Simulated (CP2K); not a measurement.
# PM3 run of AlSbH3F (SMILES [F][AlH][SbH2])

What is the vertical ionisation energy of AlSbH3F at PM3? 

Program for the calculation: CP2K 2026.2.

1 further run of the same task is left out (set aside as unsound or not needed).

## Step 1: The structure to begin with

AlSbH3F: 6 atoms, total charge 0, spin state singlet. As SMILES, `[F][AlH][SbH2]`. Geometry: relaxed at PBE0-D4/def2-TZVP. This is one conformer, not always the lowest.

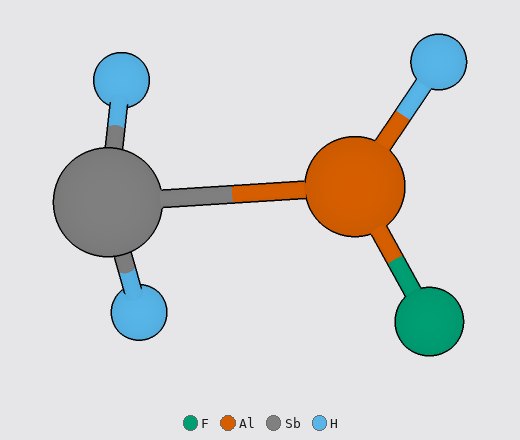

The structure, seen from a chosen angle (fluorine teal, aluminium orange, antimony grey, hydrogen blue).

## Step 2: The energy at PM3

qs.inp reads:

```
&GLOBAL
    PROJECT qs
    RUN_TYPE ENERGY
    PRINT_LEVEL MEDIUM
&END GLOBAL
&FORCE_EVAL
    METHOD Quickstep
    &DFT
        CHARGE 0
        MULTIPLICITY 1
        &QS
            METHOD PM3
            EPS_DEFAULT 1.0E-10
            &SE
                &COULOMB
                    CUTOFF [angstrom] 50
                    RC_RANGE [angstrom] 0
                &END COULOMB
                &EXCHANGE
                    CUTOFF [angstrom] 50
                    RC_RANGE [angstrom] 0
                &END EXCHANGE
            &END SE
        &END QS
        &POISSON
            PERIODIC NONE
            POISSON_SOLVER ANALYTIC
        &END POISSON
        &SCF
            SCF_GUESS ATOMIC
            EPS_SCF 1.0E-07
            MAX_SCF 150
            ADDED_MOS 8
            &DIAGONALIZATION
                ALGORITHM STANDARD
            &END DIAGONALIZATION
            &MIXING
                METHOD DIRECT_P_MIXING
                ALPHA 0.4
            &END MIXING
        &END SCF
        &PRINT
            &MOMENTS
                PERIODIC F
                REFERENCE COM
                MAX_MOMENT 1
            &END MOMENTS
            &MO ON
                ENERGIES T
                OCCUPATION_NUMBERS T
                NDIGITS 6
                &EACH
                    QS_SCF 0
                &END EACH
                ADD_LAST NUMERIC
            &END MO
            &HIRSHFELD OFF
            &END HIRSHFELD
        &END PRINT
    &END DFT
    &SUBSYS
        &CELL
            ABC [angstrom] 18.4 19.6 18.7
            PERIODIC NONE
        &END CELL
        &COORD
            F     -1.114600    -1.632400     1.262300
            Al    -0.336100    -1.039300    -0.069800
            Sb     1.279900     1.003700     0.334800
            H     -0.594800    -1.800700    -1.431700
            H      0.842100     1.592000    -1.209900
            H     -0.034400     1.812900     1.068100
        &END COORD
        &TOPOLOGY
            &CENTER_COORDINATES
            &END CENTER_COORDINATES
        &END TOPOLOGY
    &END SUBSYS
&END FORCE_EVAL
```

Command:

```console
$ OMP_NUM_THREADS=1 cp2k.psmp qs.inp > qs.out
```

What it wrote:

```text
CP2K| version string:                                       CP2K version 2026.2
 CP2K| Input file name                                                    qs.inp

 GLOBAL| Basis set file name                                           BASIS_SET
 GLOBAL| Potential file name                                           POTENTIAL
 GLOBAL| Coordinate file name                                      __STD_INPUT__
 GLOBAL| Method name                                                        CP2K
 GLOBAL| Project name                                                         qs
 GLOBAL| Run type                                                         ENERGY
 GLOBAL| FFT library                                                       FFTW3
 GLOBAL| Diagonalization library                                       ScaLAPACK
 GLOBAL| Global print level                                               MEDIUM
 GLOBAL| Total number of message passing processes                             1
 GLOBAL| Number of threads for this process                                    1
 GLOBAL| CPU model name                                                  UNKNOWN

 CELL| Volume [angstrom^3]:                                          6743.968000
 CELL| Vector a [angstrom]:      18.400     0.000     0.000   |a| =    18.400000
 CELL| Vector b [angstrom]:       0.000    19.600     0.000   |b| =    19.600000
 CELL| Vector c [angstrom]:       0.000     0.000    18.700   |c| =    18.700000
 CELL| Angle (b,c), alpha [degree]:                                    90.000000
 CELL| Angle (a,c), beta  [degree]:                                    90.000000
 CELL| Angle (a,b), gamma [degree]:                                    90.000000
 CELL| Numerically orthorhombic:                                             YES
 CELL| Periodicity                                                          NONE

 GENERATE|  Preliminary Number of Bonds generated:                             0
 GENERATE|  Achieved consistency in connectivity generation.

                                   2008 - 2015

 SEMIEMPIRICAL|                             Coulomb Integral cutoff/taper values
 SEMIEMPIRICAL| Cutoff [a.u.]                                             94.486
 SEMIEMPIRICAL| Taper  [a.u.]                                             94.486
 SEMIEMPIRICAL| Range  [a.u.]                                              0.000

 SEMIEMPIRICAL|                            Exchange Integral cutoff/taper values
 SEMIEMPIRICAL| Cutoff [a.u.]                                             94.486
 SEMIEMPIRICAL| Taper  [a.u.]                                             94.486
 SEMIEMPIRICAL| Range  [a.u.]                                              0.000

 *** WARNING in qs_environment.F:2210 :: More added MOs requested than     ***
 *** available. The full set of unoccupied MOs will be used. Use           ***
 *** 'ADDED_MOS -1' to always use all available MOs and to get rid of this ***
 *** warning.                                                              ***

 ATOMIC KIND INFORMATION

  1. Atomic kind: F                                     Number of atoms:       1

     Orbital Basis Set                                           Fluorine_STO-6G

       Number of orbital shell sets:                                           2
       Number of orbital shells:                                               2
       Number of primitive Cartesian functions:                               12
       Number of Cartesian basis functions:                                    4
       Number of spherical basis functions:                                    4
       Norm type:                                                              2

     AE Potential information for                                       Fluorine
       Gaussian exponent of the core charge distribution:               3.858025
       Electronic configuration (s p d ...):                       2   5   0   0

  2. Atomic kind: Al                                    Number of atoms:       1

     Orbital Basis Set                                          Aluminium_STO-6G

       Number of orbital shell sets:                                           2
       Number of orbital shells:                                               2
       Number of primitive Cartesian functions:                               12
       Number of Cartesian basis functions:                                    4
       Number of spherical basis functions:                                    4
       Norm type:                                                              2

     AE Potential information for                                      Aluminium
       Gaussian exponent of the core charge distribution:               1.436369
       Electronic configuration (s p d ...):                       2   1   0   0

  3. Atomic kind: Sb                                    Number of atoms:       1

     Orbital Basis Set                                           Antimony_STO-6G

       Number of orbital shell sets:                                           2
       Number of orbital shells:                                               2
       Number of primitive Cartesian functions:                               12
       Number of Cartesian basis functions:                                    4
       Number of spherical basis functions:                                    4
       Norm type:                                                              2

     AE Potential information for                                       Antimony
       Gaussian exponent of the core charge distribution:               1.020408
       Electronic configuration (s p d ...):                       2   3   0   0

  4. Atomic kind: H                                     Number of atoms:       3

     Orbital Basis Set                                           Hydrogen_STO-6G

       Number of orbital shell sets:                                           1
       Number of orbital shells:                                               1
       Number of primitive Cartesian functions:                                6
       Number of Cartesian basis functions:                                    1
       Number of spherical basis functions:                                    1
       Norm type:                                                              2

     AE Potential information for                                       Hydrogen
       Gaussian exponent of the core charge distribution:              12.500000
       Electronic configuration (s p d ...):                       1   0   0   0

 MOLECULE KIND INFORMATION

 All atoms are their own molecule, skipping detailed information

 TOTAL NUMBERS AND MAXIMUM NUMBERS

  Total number of            - Atomic kinds:                                   4
                             - Atoms:                                          6
                             - Shell sets:                                     9
                             - Shells:                                         9
                             - Primitive Cartesian functions:                 54
                             - Cartesian basis functions:                     15
                             - Spherical basis functions:                     15

  Maximum angular momentum of the orbital basis functions:                     1

 MODULE QUICKSTEP: ATOMIC COORDINATES IN ANGSTROM

   Atom Kind Element         X             Y             Z       Z(eff)     Mass
      1    1 F     9      8.002750      8.161500     10.697000   7.0000  18.9984
      2    2 Al   13      8.781250      8.754600      9.364900   3.0000  26.9815
      3    3 Sb   51     10.397250     10.797600      9.769500   5.0000 121.7600
      4    4 H     1      8.522550      7.993200      8.003000   1.0000   1.0079
      5    4 H     1      9.959450     11.385900      8.224800   1.0000   1.0079
      6    4 H     1      9.082950     11.606800     10.502800   1.0000   1.0079

 SCF PARAMETERS         Density guess:                                    ATOMIC
                        --------------------------------------------------------
                        max_scf:                                             150
                        max_scf_history:                                       0
                        max_diis:                                              4
                        --------------------------------------------------------
                        eps_scf:                                        1.00E-07
                        eps_scf_history:                                0.00E+00
                        eps_diis:                                       1.00E-01
                        eps_eigval:                                     1.00E-05
                        --------------------------------------------------------
                        level_shift [a.u.]:                             0.000000
                        added MOs                                         6    0
                        --------------------------------------------------------
                        Mixing method:                           DIRECT_P_MIXING
                        --------------------------------------------------------
                        No outer SCF

 PW_GRID| Information for grid number                                          1
 PW_GRID| Cutoff [a.u.]                                                      1.0
 PW_GRID| spherical cutoff:                                                   NO
 PW_GRID|   Bounds   1             -7       7                Points:          15
 PW_GRID|   Bounds   2             -9       8                Points:          18
 PW_GRID|   Bounds   3             -7       7                Points:          15
 PW_GRID| Volume element (a.u.^3)   11.24         Volume (a.u.^3)     45510.5525
 PW_GRID| Grid span                                                    FULLSPACE

 POISSON| Solver                                                        ANALYTIC
 POISSON| Periodicity                                                       NONE

 Extrapolation method: initial_guess

 Number of electrons:                                                         18
 Number of occupied orbitals:                                                  9
 Number of molecular orbitals:                                                15

 Number of orbital functions:                                                 15
 Number of independent orbital functions:                                     15

 SCF WAVEFUNCTION OPTIMIZATION

  Step     Update method      Time    Convergence         Total energy    Change
  ------------------------------------------------------------------------------
     1 P_Mix/Diag. 0.40E+00    0.0     0.86245415       -22.4201497138 -2.24E+01
     2 P_Mix/Diag. 0.40E+00    0.0     0.52248471       -23.3756653166 -9.56E-01
     3 P_Mix/Diag. 0.40E+00    0.0     0.31554122       -24.0351044831 -6.59E-01
     4 P_Mix/Diag. 0.40E+00    0.0     0.19099657       -24.4765183412 -4.41E-01
     5 P_Mix/Diag. 0.40E+00    0.0     0.11575895       -24.7611796419 -2.85E-01
     6 P_Mix/Diag. 0.40E+00    0.0     0.07022484       -24.9400386130 -1.79E-01
     7 DIIS/Diag.  0.60E-02    0.0     0.06169070       -25.0506161679 -1.11E-01
     8 DIIS/Diag.  0.16E-02    0.0     0.00594758       -25.2227803734 -1.72E-01
     9 DIIS/Diag.  0.15E-02    0.0     0.01350088       -25.2227462082  3.42E-05
    10 DIIS/Diag.  0.40E-02    0.0     0.01870215       -25.2225571422  1.89E-04
    11 DIIS/Diag.  0.11E-02    0.0     0.00754556       -25.2227946139 -2.37E-04
    12 DIIS/Diag.  0.46E-03    0.0     0.00208538       -25.2228217003 -2.71E-05
    13 DIIS/Diag.  0.30E-03    0.0     0.00220054       -25.2228250696 -3.37E-06
    14 DIIS/Diag.  0.12E-03    0.0     0.00088114       -25.2228264092 -1.34E-06
    15 DIIS/Diag.  0.46E-04    0.0     0.00039418       -25.2228266372 -2.28E-07
    16 DIIS/Diag.  0.13E-04    0.0     0.00008445       -25.2228266713 -3.41E-08
    17 DIIS/Diag.  0.58E-05    0.0     0.00005105       -25.2228266738 -2.55E-09
    18 DIIS/Diag.  0.23E-05    0.0     0.00001096       -25.2228266748 -9.97E-10
    19 DIIS/Diag.  0.13E-05    0.0     0.00000751       -25.2228266749 -7.75E-11
    20 DIIS/Diag.  0.68E-06    0.0     0.00000815       -25.2228266750 -3.31E-11
    21 DIIS/Diag.  0.43E-06    0.0     0.00000292       -25.2228266750 -1.59E-11
    22 DIIS/Diag.  0.23E-06    0.0     0.00000081       -25.2228266750 -2.63E-12
    23 DIIS/Diag.  0.22E-06    0.0     0.00000092       -25.2228266750 -3.20E-13
    24 DIIS/Diag.  0.14E-06    0.0     0.00000099       -25.2228266750 -3.94E-13
    25 DIIS/Diag.  0.17E-06    0.0     0.00000069       -25.2228266750  2.03E-13
    26 DIIS/Diag.  0.13E-06    0.0     0.00000027       -25.2228266750 -2.38E-13
    27 DIIS/Diag.  0.11E-06    0.0     0.00000015       -25.2228266750 -8.17E-14
    28 DIIS/Diag.  0.89E-07    0.0     0.00000011       -25.2228266750 -4.62E-14
    29 DIIS/Diag.  0.81E-07    0.0     0.00000020       -25.2228266750 -2.84E-14
    30 DIIS/Diag.  0.67E-07    0.0     0.00000011       -25.2228266750 -3.91E-14
    31 DIIS/Diag.  0.57E-07    0.0     0.00000008       -25.2228266750 -1.42E-14

  *** SCF run converged in    31 steps ***

  Core-core repulsion energy [eV]:                            542.53108269580036
  Core Hamiltonian energy [eV]:                             -1107.15300136402357
  Two-electron integral energy [eV]:                         -243.45219986362815
  Electronic energy [eV]:                                   -1228.87910129583793

  Total energy [eV]:                                         -686.34801860003734

  Atomic reference energy [eV]:                               686.32502454807354
  Heat of formation [kcal/mol]:                                -0.53025547717368

 MO| EIGENVALUES AND OCCUPATION NUMBERS
 MO|
 MO|  Index      Eigenvalue [a.u.]        Eigenvalue [eV]             Occupation
 MO|      1              -1.402276             -38.157880               2.000000
 MO|      2              -0.766164             -20.848392               2.000000
 MO|      3              -0.612273             -16.660801               2.000000
 MO|      4              -0.605815             -16.485074               2.000000
 MO|      5              -0.592177             -16.113965               2.000000
 MO|      6              -0.446244             -12.142914               2.000000
 MO|      7              -0.419350             -11.411103               2.000000
 MO|      8              -0.406276             -11.055335               2.000000
 MO|      9              -0.329774              -8.973614               2.000000
 MO|     10              -0.101760              -2.769024               0.000000
 MO|     11              -0.066014              -1.796330               0.000000
 MO|     12               0.008984               0.244456               0.000000
 MO|     13               0.012022               0.327149               0.000000
 MO|     14               0.021642               0.588907               0.000000
 MO|     15               0.059572               1.621033               0.000000
 MO| Sum:                                                              18.000000
 MO| E(Fermi):           -0.329774 a.u.         -8.973614 eV
 MO| Band gap:            0.228015 a.u.          6.204590 eV

 POPULATION ANALYSIS

  # Atom   Element   Kind        Atomic population                    Net charge
       1      F         1                 7.276472                     -0.276472
       2      Al        2                 2.300491                      0.699509
       3      Sb        3                 5.062400                     -0.062400
       4      H         4                 1.210751                     -0.210751
       5      H         4                 1.079018                     -0.079018
       6      H         4                 1.070867                     -0.070867
 # Total charge                          18.000000                      0.000000

 SE_DIPOLE| Dipole type                                             non-periodic
 SE_DIPOLE| Moment [a.u.]           0.53095430       0.25958128       0.43547250
 SE_DIPOLE| Moment [Debye]          1.34955109       0.65978974       1.10686059
 SE_DIPOLE| Derivative [a.u.]       0.00000000       0.00000000       0.00000000

 ENERGY| Total FORCE_EVAL ( QS ) energy [hartree]            -25.222826674971515

 MEMORY| Estimated peak process memory [MiB]                                 138

 -------------------------------------------------------------------------------
 ----                             MULTIGRID INFO                            ----
 -------------------------------------------------------------------------------
 total grid count     :          1806              cutoff [a.u.]            1.00

 -------------------------------------------------------------------------------
 -                                                                             -
 -                                T I M I N G                                  -
 -                                                                             -
 -------------------------------------------------------------------------------
 SUBROUTINE                       CALLS  ASD         SELF TIME        TOTAL TIME
                                MAXIMUM       AVERAGE  MAXIMUM  AVERAGE  MAXIMUM
 CP2K                                 1  1.0    0.002    0.002    0.037    0.037
 qs_energies                          1  2.0    0.000    0.000    0.031    0.031
 scf_env_do_scf                       1  3.0    0.000    0.000    0.030    0.030
 scf_env_do_scf_inner_loop           31  4.0    0.001    0.001    0.030    0.030
 qs_scf_new_mos                      31  5.0    0.000    0.000    0.021    0.021
 calculate_dm_sparse                 31  6.0    0.000    0.000    0.013    0.013
 cp_dbcsr_plus_fm_fm_t               31  7.0    0.000    0.000    0.013    0.013
 dbcsr_multiply_generic              31  8.0    0.001    0.001    0.010    0.010
 qs_ks_update_qs_env                 31  5.0    0.000    0.000    0.006    0.006
 rebuild_ks_matrix                   31  6.0    0.000    0.000    0.006    0.006
 build_se_fock_matrix                31  7.0    0.000    0.000    0.005    0.005
 make_m2s                            62  9.0    0.000    0.000    0.005    0.005
 build_fock_matrix_coulomb           31  8.0    0.001    0.001    0.004    0.004
 dbcsr_finalize                     540 10.2    0.001    0.001    0.003    0.003
 qs_init_subsys                       1  2.0    0.001    0.001    0.003    0.003
 -------------------------------------------------------------------------------

 -------------------------------------------------------------------------------
```

Wall time 0.24 s (1 thread of Arm Neoverse V2, shared host).

(Continued in part 2 of 2.)
